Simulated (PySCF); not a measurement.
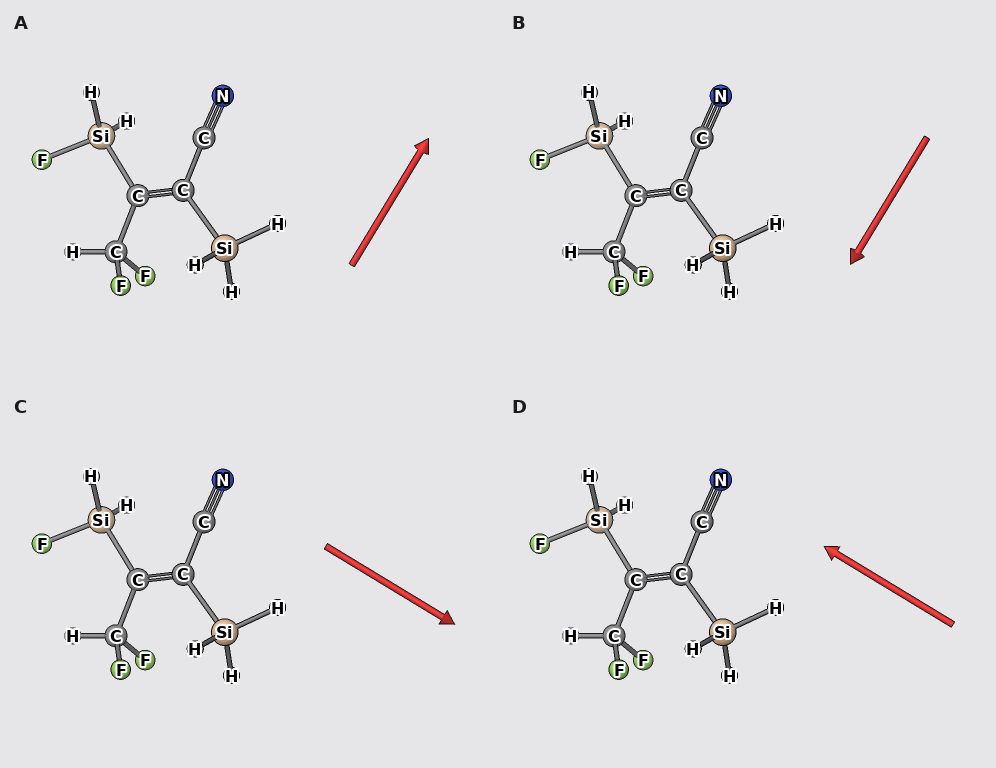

The same molecule four times, each with an arrow. The computed structure is the end point of a GFN2-xTB optimisation. No frequency run is at hand to confirm it as a minimum. Level of theory: PBE0/pcSseg-1, gas phase (PySCF 2.14.0).

> Which arrow points along the dipole moment, from the negative to the positive end?

B. The dipole moment is 1.40 D.

The geometry is semi-empirical. Around Si such bond lengths and angles can be off by a tenth of an ångström or more and by several degrees, and values that hang on the shape move with them.

The PBE0/pcSseg-1 NMR shielding run behind this (16 atoms in its input) took 87 s (wall time) on one thread of Arm Neoverse N1, with a peak memory of 0.95 GiB. The host was shared, so the time is rough.
